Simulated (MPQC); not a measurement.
# PHF2 (difluorophosphine): a first try and a second

Wanted: energy and gradient of PHF2 (difluorophosphine), MP2/pc-0-aug (Cartesian functions).

The calculation is run with MPQC 2.3.1.

3 further runs of the same task are left out: 3 set aside as unsound or not needed.

## Step 1: Starting point

PHF2 has 4 atoms, charge 0, and is taken as a singlet. As SMILES, `FPF`. The coordinates come from a GFN2-xTB relaxation.

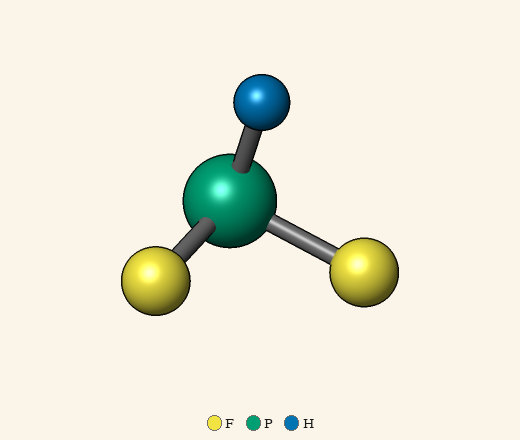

Viewed from a chosen angle; fluorine yellow, phosphorus teal, hydrogen blue.

## Step 2: Try one

The input, mol.in:

```
% emacs should use -*- KeyVal -*- mode
molecule<Molecule>: (
  symmetry = c1
  unit = bohr
  { atoms geometry } = {
    F  [ 2.26899416     1.14116781    -0.46118766 ]
    P  [ -0.03930630    -0.81828921    -0.86927402 ]
    F  [ -2.22451000     1.25757494    -0.36970602 ]
    H  [ -0.00517785    -1.58045355     1.70016770 ]
  }
)
basis<GaussianBasisSet>: (
  name = "p-0-aug"
  molecule = $:molecule
  puream = no
)
mpqc: (
  checkpoint = no
  savestate = no
  restart = no
  do_energy = yes
  do_gradient = yes
  optimize = no
  mole<MBPT2>: (
    molecule = $:molecule
    basis = $:basis
    memory = 1000000000
    method = mp
    nfzc = 7
    reference<CLHF>: (
      molecule = $:molecule
      basis = $:basis
      total_charge = 0
      memory = 1000000000
      print_evals = yes
      maxiter = 57
      guess_wavefunction<ExtendedHuckelWfn>: (
        molecule = $:molecule
        total_charge = 0
        multiplicity = 1
        basis<GaussianBasisSet>: (
          name = "STO-3G"
          molecule = $:molecule
        )
      )
    )
  )
)
```

Launch:

```
mpqc -o mol.out mol.in
```

Standard output:

```text
MPQC: Massively Parallel Quantum Chemistry
                                   Version 2.3.1

  Using IntegralV3 by default for molecular integrals evaluation

  GaussianBasisSet::count_shells_ couldn't find ":basis:fluorine:p-0-aug":
  PrefixKeyVal: error: "The keyword was not found."
    prefix:
      "basis"
    keyval:
    ParsedKeyVal: error: "The keyword was not found."
ERROR: EXCEPTION RAISED:
GaussianBasisSet::count_shells_ -- couldn't find the basis set
terminate called after throwing an instance of 'std::runtime_error'
```

Wall time 0.35 s (1 thread of Intel Xeon at 2.50GHz (Skylake/Cascade Lake), shared host).

## Step 3: What went wrong

The program refused the input.

The telling line is `GaussianBasisSet::count_shells_ -- couldn't find the basis set`. What is wrong: the input names a basis that the program doesn't know. To mend it: basis set pc-0-aug in place of p-0-aug.

## Step 4: Try two

The input, run.in:

```
% F2HP
molecule<Molecule>: (
    symmetry = c1
    unit = bohr
    { atoms geometry } = {
        F  [ 2.26899416 1.14116781 -0.46118766 ]
        P  [ -0.03930630 -0.81828921 -0.86927402 ]
        F  [ -2.22451000 1.25757494 -0.36970602 ]
        H  [ -0.00517785 -1.58045355 1.70016770 ]
    }
)
basis<GaussianBasisSet>: (
    name = "pc-0-aug"
    molecule = $:molecule
    puream = no
)
mpqc: (
    checkpoint = no
    savestate = no
    restart = no
    do_energy = yes
    do_gradient = yes
    optimize = no
    mole<MBPT2>: (
        molecule = $:molecule
        basis = $:basis
        memory = 1000000000
        method = mp
        nfzc = 7
        reference<CLHF>: (
            molecule = $:molecule
            basis = $:basis
            total_charge = 0
            memory = 1000000000
            print_evals = yes
            maxiter = 80
            guess_wavefunction<ExtendedHuckelWfn>: (
                molecule = $:molecule
                total_charge = 0
                multiplicity = 1
                basis<GaussianBasisSet>: (
                    name = "STO-3G"
                    molecule = $:molecule
                )
            )
        )
    )
)
```

Launch:

```
mpqc run.in > run.out
```

Standard output:

```text
MPQC: Massively Parallel Quantum Chemistry
[...]
  CLSCF::init: total charge = 0
[...]
  nbasis = 46
[...]
  iter     1 energy = -535.6130860368 delta = 1.92238e-01
[...]
  LUMO is    18   A =   0.034590
  total scf energy = -539.4442044934
[...]
  MP2 correlation energy [au]:         -0.286322987798
  MP2 energy [au]:                   -539.730527481214
[...]
Value of the MolecularEnergy: -539.7305274812
  Gradient of the MolecularEnergy:
      1   -0.0558210779
      2   -0.0391017086
      3   -0.0015259087
      4    0.0019650122
      5    0.0693078572
      6    0.0107071732
      7    0.0536070089
      8   -0.0419051560
      9   -0.0038192053
     10    0.0002490569
     11    0.0116990074
     12   -0.0053620593
[...]
        symmetry = c1
[...]
```

It took 12 s on 1 thread of Intel Xeon at 2.50GHz (Skylake/Cascade Lake), shared host.

## Step 5: Results

Level: MP2/pc-0-aug (Cartesian functions).

```
                                   quantity          value
                               total energy  -539.73053 Eh
        HOMO energy (Hartree–Fock orbitals)      -12.49 eV
        LUMO energy (Hartree–Fock orbitals)        0.94 eV
      HOMO–LUMO gap (Hartree–Fock orbitals)       13.43 eV
correlation energy (7 core orbitals frozen)     -286.3 mEh
                   largest force on an atom     3.608 eV/Å
```

The largest force is 3.61 eV/Å: the shape isn't a stationary point for this species at this level.
